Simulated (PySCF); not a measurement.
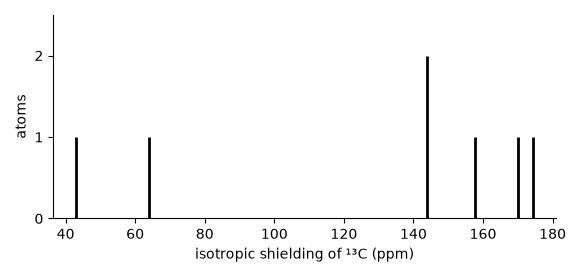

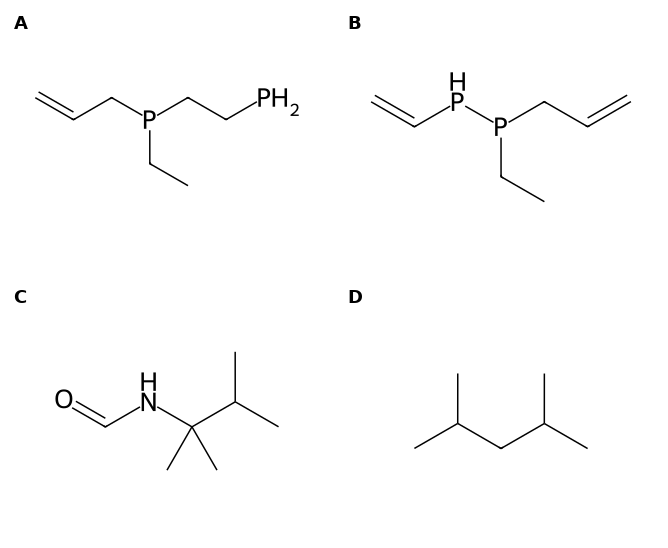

The sticks are computed shieldings of one of the molecules, for one fixed geometry (GFN2-xTB) with near-equal lines merged to their mean. Low shielding means a high chemical shift. Method: GIAO PBE0/pcSseg-1 NMR shielding, non-relativistic, gas phase (PySCF 2.14.0).

> Match the spectrum to a structure.

A, `C=CCP(CC)CCP`. Its 7 C atoms give lines at 43.0, 64.0, 143.8 (2 atoms), 157.7, 170.0, 174.3 ppm.

The geometry is semi-empirical. Around P such bond lengths and angles can be off by a tenth of an ångström or more and by several degrees, and values that hang on the shape move with them.

Cost: 4 timed runs behind this (PBE0/pcSseg-1 NMR shielding; inputs of 23 to 25 atoms) needed 41 to 71 s of wall time each, on one thread (processor not recorded).
